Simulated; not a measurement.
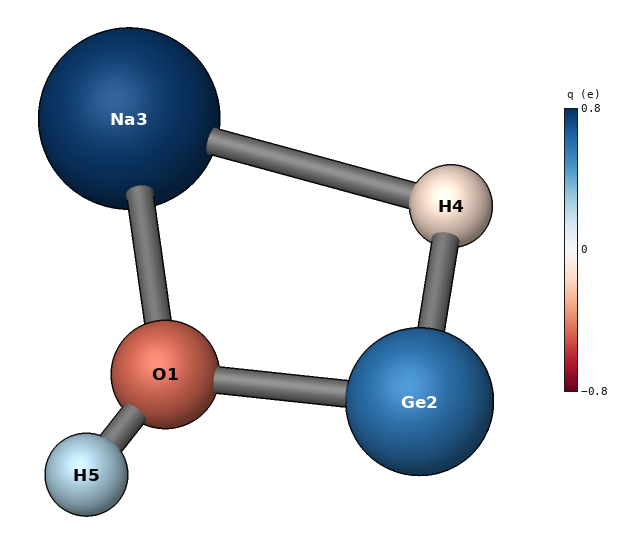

Atoms are coloured by their Mulliken charges. State: charge +1, singlet. The computed structure is the end point of a PBE-D4/def2-SVP optimisation. No frequency run is at hand to confirm it as a minimum. Method: RKS PBE-D4/def2-SVP.

Give the Mulliken charges atom by atom.

```csv
atom,value (e)
O1,−0.46
Ge2,0.59
Na3,0.76
H4,−0.13
H5,0.24
```

Mulliken values depend strongly on the basis set and can even reverse the polarity of a bond.

Run time: the run behind this (5 atoms in its input) needed 17 s (wall time) on 2 threads of Arm Neoverse V1. The host was shared with other jobs. The program was a development build.
